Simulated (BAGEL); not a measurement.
**One shape, several levels: singlet CH3OSi+**

Wanted: a comparison of 6 runs (HF/6-31G*, HF/aug-cc-pVDZ, B3LYP/6-31G*, B3LYP/aug-cc-pVDZ, PBE0/aug-cc-pVDZ, RI-MP2/aug-cc-pVDZ) of singlet CH3OSi+. 

Program for the calculation: BAGEL 1.2.2.

3 further runs of the same task are left out: 1 that didn't finish, 2 set aside as unsound or not needed.

## 1. Starting point

CH3OSi+ has 6 atoms, charge +1, and is taken as a singlet. As SMILES of the parent species, `O=C[SiH2]`. The coordinates come from a GFN2-xTB relaxation. This is one conformer, not always the lowest. That shape belongs to the parent species and isn't relaxed for this state.

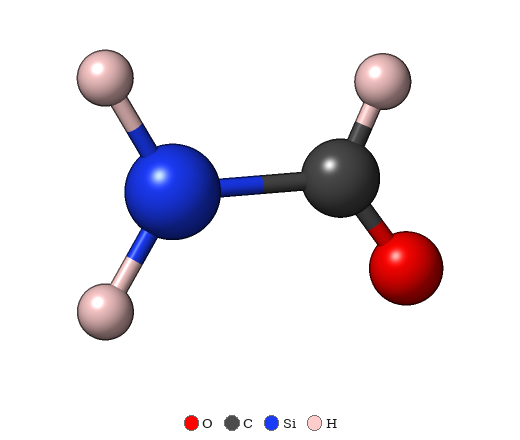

The structure, seen from a chosen angle (oxygen red, carbon dark grey, silicon blue, hydrogen pink).

## 2. A single-point energy at HF/6-31G(d) (density fitting with qzvpp-jkfit, spherical functions) (run 1)

The input, calc.json:

```json
{ "bagel": [

{
  "title": "molecule",
  "basis": "6-31gs.json",
  "df_basis": "qzvpp-jkfit",
  "angstrom": true,
  "geometry": [
    { "atom": "O", "xyz": [      -0.405500,      -1.673820,       0.915670 ] },
    { "atom": "C", "xyz": [      -0.242670,      -0.939410,      -0.057320 ] },
    { "atom": "Si", "xyz": [       0.219510,       0.844060,       0.059210 ] },
    { "atom": "H", "xyz": [      -0.377500,      -1.353030,      -1.078150 ] },
    { "atom": "H", "xyz": [       0.382310,       1.607150,      -1.165410 ] },
    { "atom": "H", "xyz": [       0.423850,       1.515060,       1.325990 ] }
  ]
},

{ "title": "hf", "charge": 1 },

{ "title": "print", "file": "orbitals.molden", "orbitals": true }

]}
```

The basis set 6-31G* is read from a file made from the Basis Set Exchange's data (not shown).

Run with:

```bash
BAGEL_NUM_THREADS=1 BAGEL calc.json > calc.out
```

The log of the run:

```text
* using 1 threads per process

  ===============================================================
  ===============================================================

  *** Geometry ***

  { "atom" : "O", "xyz" : [     -0.766284,     -3.163061,      1.730366 ] },
  { "atom" : "C", "xyz" : [     -0.458580,     -1.775228,     -0.108319 ] },
  { "atom" : "Si", "xyz" : [      0.414814,      1.595042,      0.111891 ] },
  { "atom" : "H", "xyz" : [     -0.713372,     -2.556856,     -2.037408 ] },
  { "atom" : "H", "xyz" : [      0.722461,      3.037073,     -2.202306 ] },
  { "atom" : "H", "xyz" : [      0.800960,      2.863048,      2.505758 ] },

  Number of auxiliary basis functions:      334

  Since a DF basis is specified, we compute 2- and 3-index integrals:
    o Being stored without compression. Storage requirement is 0.007 GB

  Number of basis functions:       52
  Number of electrons      :       31

    * METHOD: MOLECULE                             0.14

  *** RHF ***

  === Nuclear Repulsion ===
    89.5907003125

      * DIIS with orbital gradients will be used.

  === RHF iteration (6-31gs.json) ===
      0       -402.78598480          0.03268643           0.02
      1       -402.84937791          0.03197056           0.02
      2       -403.02297913          0.00275645           0.02
[... 11 lines of this table left out ...]
     14       -403.02677099          0.00000001           0.02
    * SCF iteration converged.

    * Permanent dipole moment:
           (   -0.497281,    -2.030944,     0.981495) a.u.

    * METHOD: HF                                   0.43

    * METHOD: PRINT                                0.02

  ===============================================================
```

Wall time 0.76 s (1 thread of Arm Neoverse N1, shared host); peak memory 0.083 GiB.

## 3. A single-point energy at HF/aug-cc-pVDZ (density fitting with qzvpp-jkfit) (run 2)

The input, input.json:

```json
{ "bagel": [

{
  "title": "molecule",
  "basis": "aug-cc-pvdz.json",
  "df_basis": "qzvpp-jkfit",
  "angstrom": "true",
  "geometry": [
    { "atom": "O", "xyz": [   -0.405500,   -1.673820,    0.915670 ] },
    { "atom": "C", "xyz": [   -0.242670,   -0.939410,   -0.057320 ] },
    { "atom": "Si", "xyz": [    0.219510,    0.844060,    0.059210 ] },
    { "atom": "H", "xyz": [   -0.377500,   -1.353030,   -1.078150 ] },
    { "atom": "H", "xyz": [    0.382310,    1.607150,   -1.165410 ] },
    { "atom": "H", "xyz": [    0.423850,    1.515060,    1.325990 ] }
  ]
},
{
  "title": "hf",
  "charge": 1
},
{
  "title": "print",
  "file": "orbitals.molden",
  "orbitals": "true"
}

]}
```

The basis set aug-cc-pVDZ is read from a file made from the Basis Set Exchange's data (not shown).

Run with:

```bash
BAGEL_NUM_THREADS=1 BAGEL input.json > input.out
```

The log of the run:

```text
* using 1 threads per process

  ===============================================================
  ===============================================================

  *** Geometry ***

  { "atom" : "O", "xyz" : [     -0.766284,     -3.163061,      1.730366 ] },
  { "atom" : "C", "xyz" : [     -0.458580,     -1.775228,     -0.108319 ] },
  { "atom" : "Si", "xyz" : [      0.414814,      1.595042,      0.111891 ] },
  { "atom" : "H", "xyz" : [     -0.713372,     -2.556856,     -2.037408 ] },
  { "atom" : "H", "xyz" : [      0.722461,      3.037073,     -2.202306 ] },
  { "atom" : "H", "xyz" : [      0.800960,      2.863048,      2.505758 ] },

  Number of auxiliary basis functions:      334

  Since a DF basis is specified, we compute 2- and 3-index integrals:
    o Being stored without compression. Storage requirement is 0.027 GB

  Number of basis functions:      100
  Number of electrons      :       31

    * METHOD: MOLECULE                             0.20

  *** RHF ***

  === Nuclear Repulsion ===
    89.5907003125

      * DIIS with orbital gradients will be used.

  === RHF iteration (aug-cc-pvdz.json) ===
      0       -402.82198409          0.02027306           0.05
      1       -402.90062528          0.01894502           0.05
      2       -403.05780571          0.00220524           0.05
[... 11 lines of this table left out ...]
     14       -403.06234883          0.00000001           0.05
    * SCF iteration converged.

    * Permanent dipole moment:
           (   -0.489071,    -2.002021,     1.004583) a.u.

    * METHOD: HF                                   0.94

    * METHOD: PRINT                                0.06

  ===============================================================
```

Run time: 1.4 s. Hardware: 1 thread of Arm Neoverse N1, shared host; peak memory 0.096 GiB.

Runs 3 to 5 aren't shown in full; the table further down has their settings and results.

## 4. The energy at RI-MP2/aug-cc-pVDZ (density fitting with qzvpp-jkfit) (run 6)

Edit calc.json of step 2 so:

```diff
@@ -4,5 +4,5 @@
   "title": "molecule",
-  "basis": "6-31gs.json",
+  "basis": "aug-cc-pvdz.json",
   "df_basis": "qzvpp-jkfit",
-  "angstrom": true,
+  "angstrom": "true",
   "geometry": [
@@ -17,5 +17,12 @@
 
-{ "title": "hf", "charge": 1 },
+{
+  "title": "hf",
+  "charge": 1
+},
 
-{ "title": "print", "file": "orbitals.molden", "orbitals": true }
+{
+  "title": "mp2",
+  "charge": 1,
+  "ncore": 7
+}
```

The basis set aug-cc-pVDZ is read from a file made from the Basis Set Exchange's data (not shown).

Run with:

```bash
BAGEL_NUM_THREADS=1 BAGEL calc.json > calc.out
```

The log of the run:

```text
* using 1 threads per process

  ===============================================================
  ===============================================================

  *** Geometry ***

[... 30 lines left out ...]
    * SCF iteration converged.
[... 1 line left out ...]
    * Permanent dipole moment:
[... 2 lines left out ...]
    * METHOD: HF                                   0.90

  *** RHF ***

  === Nuclear Repulsion ===
    89.5907003125

      * DIIS with orbital gradients will be used.

  === RHF iteration (aug-cc-pvdz.json) ===
      0       -403.06234883          0.00000000           0.05
    * SCF iteration converged.

    * Permanent dipole moment:
           (   -0.489071,    -2.002021,     1.004583) a.u.

  === DF-MP2 calculation ===

    * freezing 7 orbitals
    * 3-index integral transformation done
    * assembly done

      MP2 correlation energy:   -0.4070423589      0.03

      MP2 total energy:       -403.4693911898

    * METHOD: MP2                                  0.14

  ===============================================================
```

It took 1.4 s on 1 thread of Arm Neoverse N1, shared host; peak memory 0.096 GiB.

## 5. All runs side by side

```
run                                                                 level  frozen core orbitals  energy (Eh)  HOMO energy (eV)  LUMO energy (eV)  HOMO–LUMO gap (eV)  wall time
  1     HF/6-31G* (density fitting with qzvpp-jkfit, spherical functions)                     –  -403.026771            -17.54             -7.02               10.52     0.76 s
  2                     HF/aug-cc-pVDZ (density fitting with qzvpp-jkfit)                     –  -403.062349            -17.57             -7.06               10.51      1.4 s
  3  B3LYP/6-31G* (density fitting with qzvpp-jkfit, spherical functions)                     –  -404.232318            -13.29            -10.78                2.51      4.5 s
  4                  B3LYP/aug-cc-pVDZ (density fitting with qzvpp-jkfit)                     –  -404.268017            -13.45            -10.88                2.56      8.4 s
  5                   PBE0/aug-cc-pVDZ (density fitting with qzvpp-jkfit)                     –  -403.993488            -13.67            -10.64                3.03      7.2 s
  6                 RI-MP2/aug-cc-pVDZ (density fitting with qzvpp-jkfit)                     7  -403.469391                 –                 –                   –      1.4 s
```

## 6. Results

| quantity | value |
| --- | --- |
| run 6: total energy | -403.46939 Eh |
| run 6: correlation energy (7 core orbitals frozen) | -407.0 mEh |

What this shows: Over runs 1, 2, 3, 4, 5 the HOMO–LUMO gap runs from 2.51 eV (B3LYP/6-31G*) to 10.52 eV (HF/6-31G*). Exact exchange widens orbital gaps. Totals of different functionals can't be ranked against each other. All runs together took 24 s, the longest 8.4 s.
